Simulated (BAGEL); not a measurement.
# GaH2Cl (SMILES [H][Ga]([H])[Cl]) at HF/cc-pVTZ (density fitting with cc-pvtz-jkfit)

Aim: the energy difference between two shapes of GaH2Cl at HF/cc-pVTZ (density fitting with cc-pvtz-jkfit), from 2 runs. 

The calculation is run with BAGEL 1.2.2.

5 further runs of the same task are left out: 5 set aside as unsound or not needed.

### 1 The structure to begin with

The species is GaH2Cl (4 atoms), meant as a singlet with charge 0. SMILES: `[H][Ga]([H])[Cl]`. The shape comes from GFN2-xTB, which is rough for such elements, and wasn't checked as a minimum.

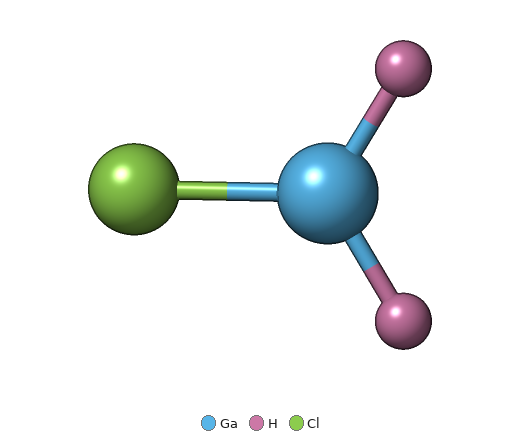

Viewed from a chosen angle; gallium blue, hydrogen pink, chlorine green.

### 2 Energy and forces at HF/cc-pVTZ (density fitting with cc-pvtz-jkfit)

The input, hf.json:

```json
{ "bagel" : [

{
  "title" : "molecule",
  "basis" : "cc-pvtz.json",
  "df_basis" : "cc-pvtz-jkfit",
  "angstrom" : true,
  "geometry" : [
    { "atom" : "Ga", "xyz" : [    0.057870,    0.096670,   -0.000620 ] },
    { "atom" : "H", "xyz" : [    1.622030,    0.103190,    0.012100 ] },
    { "atom" : "H", "xyz" : [   -0.675260,    1.478330,   -0.019590 ] },
    { "atom" : "Cl", "xyz" : [   -1.004640,   -1.678190,    0.008110 ] }
  ]
},
{
  "title" : "force",
  "method" : [
    {
      "title" : "hf"
    }
  ]
}

]}
```

The basis set cc-pVTZ is read from a file made from the Basis Set Exchange's data (not shown).

Launch:

```sh
$ BAGEL_NUM_THREADS=1 BAGEL hf.json > hf.out
```

What it wrote:

```text
* using 1 threads per process

  ===============================================================
  ===============================================================

  *** Geometry ***

  { "atom" : "Ga", "xyz" : [      0.109358,      0.182680,     -0.001172 ] },
  { "atom" : "H", "xyz" : [      3.065192,      0.195001,      0.022866 ] },
  { "atom" : "H", "xyz" : [     -1.276056,      2.793639,     -0.037020 ] },
  { "atom" : "Cl", "xyz" : [     -1.898494,     -3.171319,      0.015326 ] },

  Number of auxiliary basis functions:      388

  Since a DF basis is specified, we compute 2- and 3-index integrals:
    o Being stored without compression. Storage requirement is 0.034 GB

  Number of basis functions:      105
  Number of electrons      :       50

    * METHOD: MOLECULE                             0.15

  The gradients will be computed analytically.

  *** RHF ***

  === Nuclear Repulsion ===
   161.6548195164

      * DIIS with orbital gradients will be used.

  === RHF iteration (cc-pvtz.json) ===
      0      -2383.97532259          0.00720226           0.06
      1      -2384.00881304          0.00260628           0.06
      2      -2384.01290509          0.00076819           0.06
      3      -2384.01333162          0.00011541           0.06
      4      -2384.01334283          0.00003500           0.06
      5      -2384.01334396          0.00000777           0.06
      6      -2384.01334402          0.00000186           0.05
      7      -2384.01334403          0.00000053           0.05
      8      -2384.01334403          0.00000010           0.05
      9      -2384.01334403          0.00000003           0.05
     10      -2384.01334403          0.00000001           0.05
     11      -2384.01334403          0.00000000           0.05
    * SCF iteration converged.

    * Permanent dipole moment:
           (   -0.247731,    -0.413823,     0.002350) a.u.

  * Nuclear energy gradient

    o Atom   0
        x         -0.0205129381
        y         -0.0342684454
        z          0.0001465262
    o Atom   1
        x         -0.0011294782
        y          0.0052048824
        z         -0.0000511991
    o Atom   2
        x          0.0051206169
        y          0.0014656738
        z          0.0000349985
    o Atom   3
        x          0.0165217995
        y          0.0275978891
        z         -0.0001303256
  * Gradient computed with                              1.12

    * METHOD: FORCE                                1.95

  ===============================================================
```

It took 2.4 s on 1 thread of Intel Xeon 6975P-C (Granite Rapids), shared host; peak memory 0.2 GiB.

### 3 The distorted shape

The input, hf.json:

```json
{ "bagel" : [

{
  "title" : "molecule",
  "basis" : "cc-pvtz.json",
  "df_basis" : "cc-pvtz-jkfit",
  "angstrom" : true,
  "geometry" : [
    { "atom" : "Ga", "xyz" : [   -0.026144,    0.006415,   -0.080952 ] },
    { "atom" : "H", "xyz" : [    1.591812,    0.030146,    0.005122 ] },
    { "atom" : "H", "xyz" : [   -0.740508,    1.611301,   -0.002544 ] },
    { "atom" : "Cl", "xyz" : [   -0.996401,   -1.596875,    0.180492 ] }
  ]
},
{
  "title" : "force",
  "method" : [
    { "title" : "hf" }
  ]
}

]}
```

The basis set cc-pVTZ is read from a file made from the Basis Set Exchange's data (not shown).

Launch:

```sh
$ BAGEL_NUM_THREADS=1 BAGEL hf.json > hf.out
```

What it wrote:

```text
* using 1 threads per process

  ===============================================================
  ===============================================================

  *** Geometry ***

  { "atom" : "Ga", "xyz" : [     -0.049405,      0.012123,     -0.152977 ] },
  { "atom" : "H", "xyz" : [      3.008089,      0.056968,      0.009679 ] },
  { "atom" : "H", "xyz" : [     -1.399357,      3.044918,     -0.004807 ] },
  { "atom" : "Cl", "xyz" : [     -1.882925,     -3.017656,      0.341080 ] },

  Number of auxiliary basis functions:      388

  Since a DF basis is specified, we compute 2- and 3-index integrals:
    o Being stored without compression. Storage requirement is 0.034 GB

  Number of basis functions:      105
  Number of electrons      :       50

    * METHOD: MOLECULE                             0.15

  The gradients will be computed analytically.

  *** RHF ***

  === Nuclear Repulsion ===
   172.7536863181

      * DIIS with orbital gradients will be used.

  === RHF iteration (cc-pvtz.json) ===
      0      -2383.94269568          0.00649712           0.06
      1      -2383.97133705          0.00228567           0.06
      2      -2383.97445972          0.00071067           0.06
      3      -2383.97483451          0.00011287           0.06
      4      -2383.97484548          0.00003586           0.06
      5      -2383.97484668          0.00000769           0.06
      6      -2383.97484674          0.00000173           0.05
      7      -2383.97484675          0.00000033           0.05
      8      -2383.97484675          0.00000009           0.05
      9      -2383.97484675          0.00000003           0.05
     10      -2383.97484675          0.00000001           0.05
     11      -2383.97484675          0.00000000           0.05
    * SCF iteration converged.

    * Permanent dipole moment:
           (   -0.031773,     0.105653,     0.224099) a.u.

  * Nuclear energy gradient

    o Atom   0
        x         -0.0781967153
        y         -0.1612278794
        z          0.0041690662
    o Atom   1
        x          0.0123666341
        y          0.0032433595
        z          0.0056490115
    o Atom   2
        x         -0.0104550400
        y          0.0361288837
        z          0.0059520120
    o Atom   3
        x          0.0762851213
        y          0.1218556361
        z         -0.0157700898
  * Gradient computed with                              1.09

    * METHOD: FORCE                                1.91

  ===============================================================
```

It took 2.4 s on 1 thread of Intel Xeon 6975P-C (Granite Rapids), shared host; peak memory 0.2 GiB.

### 4 What came out

At HF/cc-pVTZ (density fitting with cc-pvtz-jkfit):

| quantity | value |
| --- | --- |
| first shape: total energy | -2384.01334 Eh |
| first shape: dipole moment | 1.23 D |
| first shape: largest force on an atom | 2.054 eV/Å |
| distorted shape: total energy | -2383.97485 Eh |
| distorted shape: dipole moment | 0.63 D |
| distorted shape: largest force on an atom | 9.217 eV/Å |
| energy change with the atoms displaced | 1.048 eV |

**Reading.** With the atoms displaced the energy rises by 1.05 eV (101 kJ/mol). The first shape isn't relaxed at this level, so the change isn't measured from a minimum. The largest force (first shape) is 2.05 eV/Å: the shape isn't a stationary point for this species at this level.
